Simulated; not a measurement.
CH4 and related structures: several calculations on one system

**1. Relaxation**

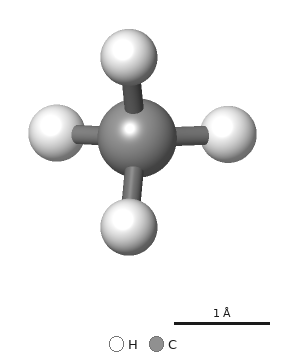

This is the input geometry for a relaxation of CH$_{4}$. A ball-and-stick model, seen face on.

Theory: RKS PBE0-D4/def2-TZVP.

Input
```yaml
crystal:
  periodic: [false, false, false]
  atoms:
    - {symbol: H, position_ang: [0.283149, 0.718913, 0.178971]}
    - {symbol: C, position_ang: [0.632724, 0.116905, 1.032078]}
    - {symbol: H, position_ang: [0.207797, 0.553424, 1.934800]}
    - {symbol: H, position_ang: [1.719911, 0.177845, 1.050157]}
    - {symbol: H, position_ang: [0.325405, -0.923215, 0.948383]}
basis:
  gaussian: {orbitals: def2-TZVP}
hamiltonian: {xc: pbe0, dispersion: d4}
relax: {f_tol: 0.005, max_steps: 200}
```

Where does the relaxation end?

Answer. The atom that moves furthest after the best rigid fit is H1 (0.025 Å). Largest moves by element: H 0.025 Å, C 0.012 Å. Some distances before and after: H1–C2 1.101 → 1.090 Å. Bond angles that change, for instance: H1–C2–H5 111.9° → 109.5°, H1–C2–H3 107.4° → 109.5°. The energy falls by 0.010 eV in 2 geometry steps. The largest force component goes from 0.46 to 0.0019 eV/Å. The run took about 2.2 core-seconds on a shared host.

History of the run:

| step | E − E(0), eV | largest force component, eV/Å |
| --- | --- | --- |
| 0 | 0.0000 | 0.4567 |
| 1 | -0.0094 | 0.1837 |
| 2 | -0.0103 | 0.0019 |

The structure at the end:

```xyz
5

H     0.2733    0.6968    0.1716
C     0.6338    0.1288    1.0288
H     0.2200    0.5508    1.9442
H     1.7217    0.1778    1.0657
H     0.3202   -0.9104    0.9341
```

**2. Relaxation**

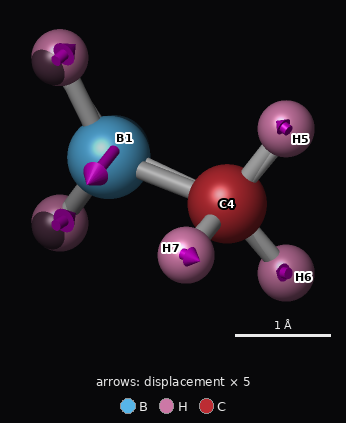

A relaxation of CH₅B. The starting structure is drawn faded, the final one solid; purple arrows show the displacements, 5 times their true length. The two geometries are superimposed by the best rigid fit.

A ball-and-stick model, seen at a tilt.

It is one of the separated products of a reaction.

Computed with RKS PBE0-D4/def2-TZVP. Settings: force threshold 0.005 eV/Å; at most 200 steps.

### What did the optimiser do to the structure, and how much energy did it gain?

After 7 geometry steps the energy has fallen by 5.57 kcal/mol. The largest force component goes from 2.1 to 0.00073 eV/Å. The largest move after the best rigid fit is that of the B atom, 0.15 Å. By element the largest moves are B 0.15 Å, H 0.07 Å, C 0.01 Å. Among the contacts that change: B–C 1.598 → 1.548 Å, C–H 1.095 → 1.105 Å. Bond angles that change, for instance: H–B–C 117.6° → 120.9°, B–C–H 105.5° → 103.4°. The run took roughly 13 core-seconds on a shared host.

**3. Reaction**

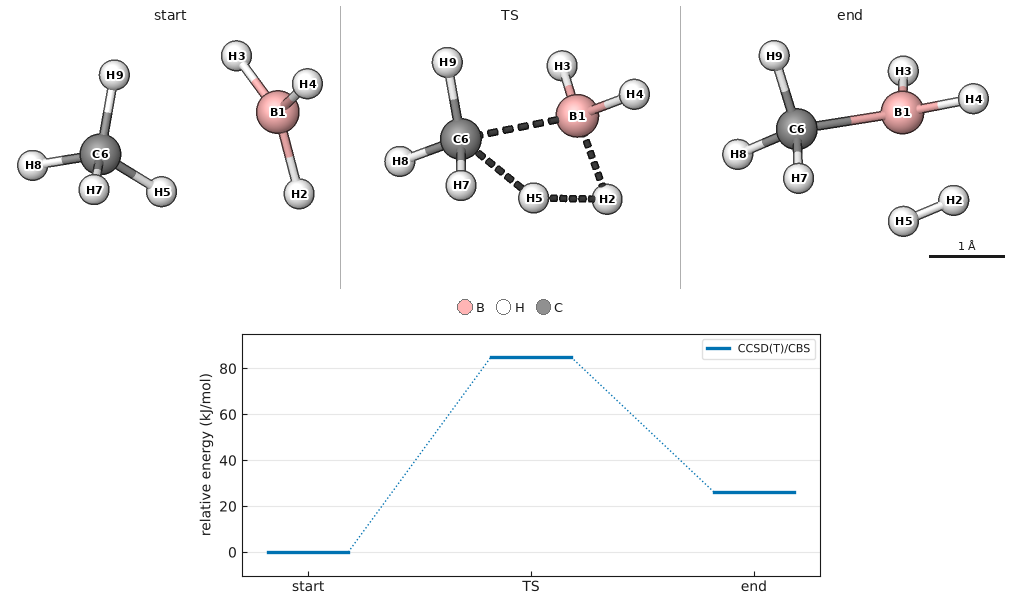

A reaction step of CH$_{7}$B, with its energy diagram. A ball-and-stick model, seen at a tilt. Dashed sticks mark bonds that form or break.

Stationary points at PBE0-D4/def2-TZVP, single-point energies with CCSD(T)/CBS (def2-TZVPP where no basis is named). The energies are electronic, without zero-point or thermal terms, and both ends are the relaxed geometries reached downhill from the saddle, with any fragments still in contact. CCSD(T)/CBS stands for a frozen-core estimate: MP2 correlation extrapolated from def2-TZVPP and def2-QZVPP, CCSD(T) minus MP2 from the smaller set.

Describe the step and its energetics.

Answer. Counted by bonded pieces, the start holds BH₃ + CH₄ and the end holds CH₅B + H₂. From the start over the saddle to the end, bonds form: B1–C6 (2.70 → 1.77 → 1.60 Å), H2–H5 (2.09 → 1.12 → 0.79 Å). Bonds break: B1–H2 (1.20 → 1.27 → 1.49 Å), H5–C6 (1.10 → 1.43 → 2.15 Å). The saddle has one imaginary mode, 1055i cm⁻¹. The end the end keeps a soft imaginary mode of 327i cm⁻¹, so it isn't quite a minimum. With CCSD(T)/CBS the barrier is 84.9 kJ/mol from the start and 58.7 kJ/mol from the end, and the end lies 26.2 kJ/mol above the start.
